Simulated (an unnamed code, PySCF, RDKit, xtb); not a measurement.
# Which structure has the formula BOF2?, part 2 of 2

Given the formula BOF2 (odd number of electrons) and nothing else, which arrangement of the atoms is the most stable in the gas at 298.15 K, and what are its properties?

xtb, the unnamed code and PySCF; isolated molecules.

## Step 13: Frequencies after a tight-binding relaxation (GFN2-xTB)

File start.xyz:

```xyz
4
c736
B      0.249988     0.117523     0.293166
F     -0.696213     0.255797     1.205074
F      0.428848    -1.026972    -0.342558
O      1.052828     1.170341     0.004239
```

The run is started by

```console
$ xtb start.xyz --gfn 2 --ohess tight --uhf 1
```

The log of the run, cut to the lines that bear on the results:

```text
* xtb version 6.7.1
[...]
          :  # basis functions                  16          :
[...]
          :  # electrons                        23          :
[...]
          :  Hamiltonian                  GFN2-xTB          :
[...]
          :  net charge                          0          :
          :  unpaired electrons                  1          :
[...]
   *** convergence criteria satisfied after 11 iterations ***
[...]
   *** GEOMETRY OPTIMIZATION CONVERGED AFTER 8 ITERATIONS ***
[...]
   *** convergence criteria satisfied after 3 iterations ***
[...]
         ::                     SUMMARY                     ::
         :::::::::::::::::::::::::::::::::::::::::::::::::::::
         :: total energy             -14.777902099671 Eh    ::
         :: gradient norm              0.000030935016 Eh/a0 ::
         :: HOMO-LUMO gap              8.493179711458 eV    ::
         ::.................................................::
         :: SCC energy               -14.829686079965 Eh    ::
         :: -> isotropic ES            0.066267948685 Eh    ::
         :: -> anisotropic ES         -0.001010986646 Eh    ::
         :: -> anisotropic XC         -0.007568491980 Eh    ::
         :: -> dispersion             -0.001054485588 Eh    ::
         :: repulsion energy           0.051783980294 Eh    ::
         :: add. restraining           0.000000000000 Eh    ::
         :: total charge               0.000000000000 e     ::
         :::::::::::::::::::::::::::::::::::::::::::::::::::::
[...]
        12        1.0004           -0.5336367             -14.5210 (HOMO)
        13                         -0.2215181              -6.0278 (LUMO)
[...]
     #   Z          covCN         q      C6AA      α(0)
     1   5 B        2.232     0.622    23.421     9.806
     2   9 F        0.722    -0.198    11.223     3.956
     3   9 F        0.722    -0.198    11.223     3.956
     4   8 O        0.789    -0.226    18.520     5.768
[...]
molecular dipole:
                 x           y           z       tot (Debye)
 q only:       -0.004      -0.005       0.001
   full:       -0.051      -0.067       0.018       0.218
molecular quadrupole (traceless):
[...]
          | TOTAL ENERGY              -14.777902099671 Eh   |
          | TOTAL ENTHALPY            -14.763141010061 Eh   |
          | TOTAL FREE ENERGY         -14.794247326916 Eh   |
          | GRADIENT NORM               0.000030930798 Eh/α |
[...]
```

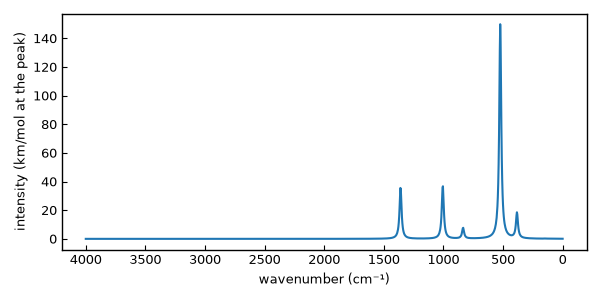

Harmonic infrared spectrum, unscaled, lines broadened by 10 cm⁻¹.

## Step 14: Electronic excitations (TD-B3LYP/def2-SVPD)

File mol.xyz:

```xyz
4
BF2O
B      0.249988     0.117523     0.293166
F     -0.696213     0.255797     1.205074
F      0.428848    -1.026972    -0.342558
O      1.052828     1.170341     0.004239
```

File calc.py:

```python
from pyscf import gto, dft, tdscf

mol = gto.M(
    atom='mol.xyz',
    basis='def2-svpd',
    verbose=3,
    max_memory=1860,
    spin=1,
)

mf = dft.UKS(mol, xc='b3lyp')
mf = mf.density_fit(auxbasis='def2-universal-jkfit')
mf.grids.level = 2
mf.max_cycle = 100
mf.kernel()
if not mf.converged:
    mf = mf.newton().run(mf.mo_coeff, mf.mo_occ)

e_final = mf.e_tot
print('E = %.10f Eh' % e_final)

td = mf.TDA()
td.nstates = 5
td.kernel()
td.analyze()
roots = td.e * 27.211386
osc = td.oscillator_strength()
print('state   eV      nm      f')
for i, (w, f) in enumerate(zip(roots, osc), 1):
    print('%3d %9.4f %8.1f %9.5f' % (i, w, 1239.842 / w, f))
```

The run is started by

```console
$ OMP_NUM_THREADS=1 python calc.py
```

The log of the run:

```text
WARN: HOMO -0.411849726041329 >= LUMO -0.411849726041329

converged SCF energy = -299.638032481148  <S^2> = 0.7530265  2S+1 = 2.0030242
E = -299.6380324811 Eh
Excitation energies (eV)
[0.98387424 2.91914317 5.022857   5.25299229 6.30743331]

** Excitation energies and oscillator strengths **
state   eV      nm      f
  1    0.9839   1260.2   0.00000
  2    2.9191    424.7   0.00000
  3    5.0229    246.8   0.01503
  4    5.2530    236.0   0.00021
  5    6.3074    196.6   0.01609
```

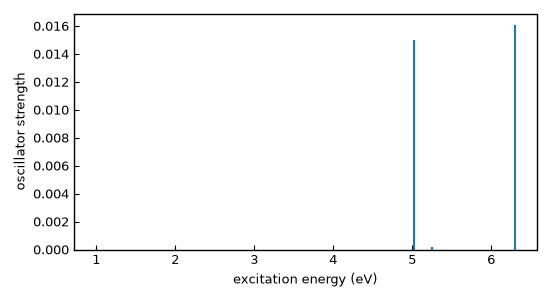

Vertical excitations as sticks.

The roots found:

| excited state | energy (eV) | strength |
| --- | --- | --- |
| 1 | 0.984 | 0.0000 |
| 2 | 2.919 | 0.0000 |
| 3 | 5.023 | 0.0150 |
| 4 | 5.253 | 0.0002 |
| 5 | 6.307 | 0.0161 |

## Step 15: The cation at the same geometry (PBE0/def2-TZVPD)

File input.yaml:

```yaml
crystal:
  periodic: [false, false, false]
  atoms:
    - symbol: B
      position_ang: [0.249988, 0.117523, 0.293166]
    - symbol: F
      position_ang: [-0.696213, 0.255797, 1.205074]
    - symbol: F
      position_ang: [0.428848, -1.026972, -0.342558]
    - symbol: O
      position_ang: [1.052828, 1.170341, 0.004239]
basis:
  gaussian: {orbitals: def2-TZVPD}
hamiltonian: {xc: {name: PBE0}}
total_charge: 1
```

The run is started by

```console
$ dft run input.yaml --threads 1 --pin off --max-ram 2610MiB --events-out events.jsonl --progress --plain --runs-dir runs
```

The log of the run:

```text
Warning: RAYON_NUM_THREADS=1 ignored (pool sized by the plan → 1); use --threads N
[... 2 set-up lines as earlier in the session ...]
  parameter a = 0.25
  parameter kappa = 0.804
  parameter beta = 0.06672455060314922
  exchange = (1 - a)*pbe_x(kappa = kappa, mu = beta*pi^2/3) + a*exact_x
  correlation = pbe_c(beta = beta)
743 factors; their error is unknown
mean field evaluation 1: about -8130.7660 eV, gradient 7.6e1 eV
mean field evaluation 2: about -8066.9134 eV, gradient 1.9e2 eV
mean field evaluation 4: about -8138.4563 eV, gradient 1.8e1 eV
mean field evaluation 8: about -8139.0526 eV, gradient 1.0e-1 eV
mean field evaluation 16: about -8139.0719 eV, gradient 3.1e-4 eV
mean field -8139.07192049 eV, -299.1053762169 hartree, gradient 8.9e-6 eV, S^2 0.000000; 2 other end points of the search recorded, 0 dependent functions left out
reference -8139.07194838 eV, -299.1053772417 hartree; 15, 15 occupied and 142, 142 virtual orbitals, 743 factors
Total energy: -8139.07194838 eV, -299.1053772417 hartree
```

Run time: 11 s. Hardware: 1 thread of AMD EPYC (Zen 3), shared host.

Difference from the parent: 15.58 eV. Only this spin of the product was run; a higher spin can lie lower.

## Step 16: The anion at the same geometry (PBE0/def2-TZVPD)

input.yaml, as its differences from that of step 15:

```diff
@@ -13,3 +13,4 @@
   gaussian: {orbitals: def2-TZVPD}
+total_charge: -1
 hamiltonian: {xc: {name: PBE0}}
-total_charge: 1
+scf: {lower_state_search: "off"}
```

The run is started by

```console
$ dft run input.yaml --threads 1 --pin off --max-ram 2610MiB --events-out events.jsonl --progress --plain --runs-dir runs
```

The log of the run, cut to the lines that bear on the results:

```text
Warning: RAYON_NUM_THREADS=1 ignored (pool sized by the plan → 1); use --threads N
[... 2 set-up lines as earlier in the session ...]
[...]
743 factors; their error is unknown
[...]
mean field -8157.66091169 eV, -299.7885090435 hartree, gradient 4.0e-6 eV, S^2 0.000000; 0 other end points of the search recorded, 0 dependent functions left out
reference -8157.66094581 eV, -299.7885102974 hartree; 16, 16 occupied and 141, 141 virtual orbitals, 743 factors
Total energy: -8157.66094581 eV, -299.7885102974 hartree
Checks for a lower state left out: stability, starts, cluster_reference, orbital_swaps, neighbouring_geometries, increment
```

Run time: 5.7 s. Hardware: 1 thread of AMD EPYC (Zen 3), shared host.

Parent less the species with the added electron: 3.01 eV.

## Step 17: The quartet at the same geometry (PBE0/def2-TZVPD)

File input.yaml:

```yaml
crystal:
  periodic: [false, false, false]
  atoms:
    - {symbol: B, position_ang: [0.249988, 0.117523, 0.293166]}
    - {symbol: F, position_ang: [-0.696213, 0.255797, 1.205074]}
    - {symbol: F, position_ang: [0.428848, -1.026972, -0.342558]}
    - {symbol: O, position_ang: [1.052828, 1.170341, 0.004239]}
basis:
  gaussian: {orbitals: def2-TZVPD}
hamiltonian: {xc: {name: PBE0}}
magnetization: {spin_polarized: true, initial_magnetization: 3}
```

The run is started by

```console
$ dft run input.yaml --threads 1 --pin off --max-ram 2610MiB --events-out events.jsonl --progress --plain --runs-dir runs
```

The log of the run, cut to the lines that bear on the results:

```text
Warning: RAYON_NUM_THREADS=1 ignored (pool sized by the plan → 1); use --threads N
[... 7 set-up lines as earlier in the session ...]
743 factors; their error is unknown
mean field evaluation 1: about -8143.5894 eV, gradient 2.6e1 eV
mean field evaluation 2: about -8117.9026 eV, gradient 8.3e1 eV
mean field evaluation 4: about -8145.4372 eV, gradient 6.4e0 eV
mean field evaluation 8: about -8145.5992 eV, gradient 1.3e-1 eV
mean field evaluation 16: about -8145.6270 eV, gradient 3.3e-3 eV
mean field evaluation 32: about -8145.5215 eV, gradient 4.3e-1 eV
mean field -8145.62699392 eV, -299.3462707224 hartree, gradient 4.8e-6 eV, S^2 3.758452; 7 other end points of the search recorded, 0 dependent functions left out
reference -8145.62703252 eV, -299.3462721406 hartree; 17, 14 occupied and 140, 143 virtual orbitals, 743 factors
Total energy: -8145.62703252 eV, -299.3462721406 hartree
```

Wall time 40 s (1 thread of AMD EPYC (Zen 3), shared host).

It lies 9.02 eV above the doublet.

## Step 18: Stability of the SCF solution (PBE0/def2-SVP)

File job.py:

```python
# [O]B(F)F
from pyscf import gto, dft

mol = gto.Mole()
mol.atom = [
    ('B', (0.249988, 0.117523, 0.293166)),
    ('F', (-0.696213, 0.255797, 1.205074)),
    ('F', (0.428848, -1.026972, -0.342558)),
    ('O', (1.052828, 1.170341, 0.004239)),
]
mol.spin = 1
mol.basis = 'def2-svp'
mol.max_memory = 1860
mol.verbose = 3
mol.build()

myscf = dft.UKS(mol)
myscf.xc = 'pbe0'
myscf = myscf.density_fit(auxbasis='def2-universal-jkfit')
myscf.max_cycle = 100
myscf.grids.level = 3
myscf.kernel()
if not myscf.converged:
    myscf = myscf.newton().run(myscf.mo_coeff, myscf.mo_occ)

energy = myscf.e_tot
print('E(%s) = %.9f' % ('PBE0', energy))
mo_i, mo_e, stable_i, stable_e = myscf.stability(internal=True, external=True, return_status=True)
print('stable: internal', stable_i, 'external', stable_e)
```

The run is started by

```console
$ OMP_NUM_THREADS=1 python job.py
```

The log of the run:

```text
WARN: HOMO -0.415685590775682 >= LUMO -0.415685590775682

converged SCF energy = -299.314098630241  <S^2> = 0.75285216  2S+1 = 2.0028501
E(PBE0) = -299.314098630
<class 'pyscf.df.df_jk.DFUKS'> wavefunction is stable in the internal stability analysis
<class 'pyscf.df.df_jk.DFUKS'> wavefunction is stable in the real -> complex stability analysis
<class 'pyscf.df.df_jk.DFUKS'> wavefunction has an UHF/UKS -> GHF/GKS instability
stable: internal True external False
```

The stability test raises a flag; for an open shell a flag towards a general spinor solution can be the free rotation of the spin.

## Step 19: What came out

What follows sums up all 2 parts.

| quantity | value |
| --- | --- |
| lowest structure found | [O]B(F)F, doublet, C2v |
| funnel | 17 starts, 3 minima at GFN2-xTB, 2 screening runs, 1 relaxed, 1 ranked |
| harmonic wavenumbers, lowest and highest (B3LYP-D3(BJ)/6-311G**) | 373 and 1430 cm⁻¹ |
| rotational constants, same geometry | 0.3731, 0.3344, 0.1764 cm⁻¹ |
| dipole moment (PBE0/def2-TZVPD) | 0.05 D |
| HOMO energy (highest over α and β) (PBE0/def2-TZVPD) | -10.82 eV |
| LUMO energy (lowest over α and β) (PBE0/def2-TZVPD) | -5.59 eV |
| lowest excitation (TD-B3LYP/def2-SVPD) | 0.98 eV (f = 0.000) |
| strongest of the states computed, same level | 6.31 eV (f = 0.016) |
| vertical ionisation energy (to the singlet cation) | 15.58 eV |
| vertical electron affinity | 3.01 eV |
| vertical quartet less doublet | +9.02 eV |

In words: `[O]B(F)F` comes out lowest. Only this structure reached the final ranking, so no rival was compared at the last level. The stability test raises a flag; for an open shell a flag towards a general spinor solution can be the free rotation of the spin. Lowest found is not proven lowest: the search is finite, and each finalist counts with one conformer.
